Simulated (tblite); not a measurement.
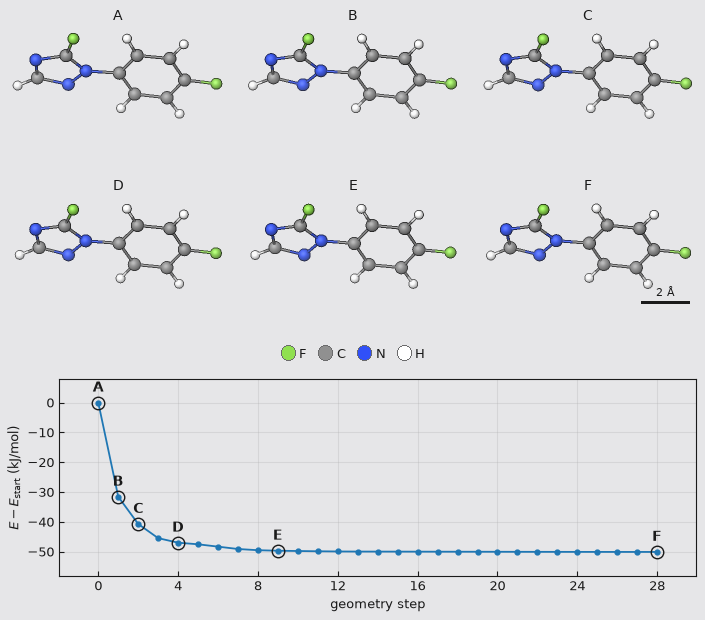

Frames of a relaxation of C$_{8}$H$_{5}$F$_{2}$N$_{3}$, marked on the history of the run. Style: ball-and-stick. Shown from a free direction.

Method: GFN2-xTB geometry optimisation, gas phase in tblite 0.8.0. 

Describe the path.

Answer. Over 28 geometry steps the energy falls by 50.1 kJ/mol. An H atom moves most after the best rigid fit: 0.15 Å. Largest moves by element: H 0.15 Å, C 0.12 Å, F 0.07 Å, N 0.06 Å. Some distances before and after: C–N 1.371 → 1.300 Å, C–F 1.352 → 1.315 Å, C–H 1.092 → 1.069 Å, N–N 1.326 → 1.349 Å. Bond angles that change, for instance: N–C–N 106.8° → 114.2°, N–N–C 110.3° → 104.8°, C–N–C 107.4° → 102.5°. From step 0 to 1: a C atom moves most (0.05 Å), energy −31.6 kJ/mol. From step 1 to 2: an H atom moves most (0.03 Å), energy −9.14 kJ/mol. From step 2 to 4: an H atom moves most (0.06 Å), energy −6.28 kJ/mol. From step 4 to 9: an F atom moves most (0.05 Å), energy −2.69 kJ/mol. From step 9 to 28: an H atom moves most (0.04 Å), energy −0.41 kJ/mol.

| step | E − E(0), kJ/mol |
| --- | --- |
| 0 | 0.00 |
| 1 | -31.56 |
| 2 | -40.70 |
| 3 | -45.45 |
| 4 | -46.97 |
| 5 | -47.51 |
| 6 | -48.30 |
| 7 | -49.09 |
| 8 | -49.49 |
| 9 | -49.67 |
| 10 | -49.76 |
| 11 | -49.85 |
| 12 | -49.92 |
| 13 | -49.95 |
| 14 | -49.96 |
| 15 | -49.97 |
| 16 | -49.98 |
| 17 | -49.99 |
| 18 | -50.00 |
| 19 | -50.01 |
| 20 | -50.02 |
| 21 | -50.03 |
| 22 | -50.04 |
| 23 | -50.05 |
| 24 | -50.06 |
| 25 | -50.06 |
| 26 | -50.07 |
| 27 | -50.07 |
| 28 | -50.07 |

Time and hardware: the GFN2-xTB geometry optimisation behind this (18 atoms in its input) took 0.23 s (wall time) on one thread of Arm Neoverse V1, with a peak memory of 0.18 GiB. The host was shared, so the time is rough.
